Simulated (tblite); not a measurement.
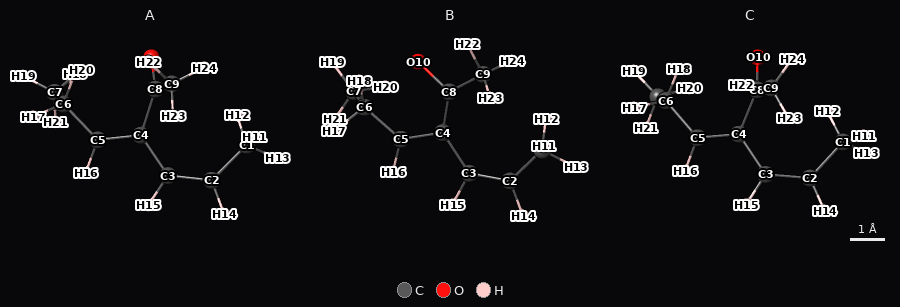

3 geometries from one relaxation of C9H14O, in shuffled order. Style: ball-and-stick. Shown at a tilt.

The calculation used GFN2-xTB geometry optimisation, gas phase (tblite). 

### Put them in the order of the run, from the start to the converged end.

B, A, C. They are steps 0, 46, 180, at +247.6 kJ/mol, +15.5 kJ/mol relative to the last. Over 180 geometry steps the energy falls by 247.6 kJ/mol. The largest move after the best rigid fit is that of H22, 1.52 Å. By element the largest moves are H 1.52 Å, O 1.35 Å, C 0.70 Å. Among the contacts that change: C8–O10 1.315 → 1.209 Å, C6–H17 1.198 → 1.095 Å, C4–C8 1.409 → 1.492 Å, C9–H22 1.163 → 1.090 Å. Bond angles that change, for instance: C4–C8–C9 134.9° → 113.9°, C5–C6–H18 126.1° → 111.0°, C3–C4–C8 134.2° → 119.4°. Among other motions, groups turn about C8–C9 by about 85°, C4–C8 by about 45°, C1–C2 by about 35°. Cost: 1.8 s on 1 thread of Intel(R) Xeon(R) CPU @ 2.60GHz (shared host).
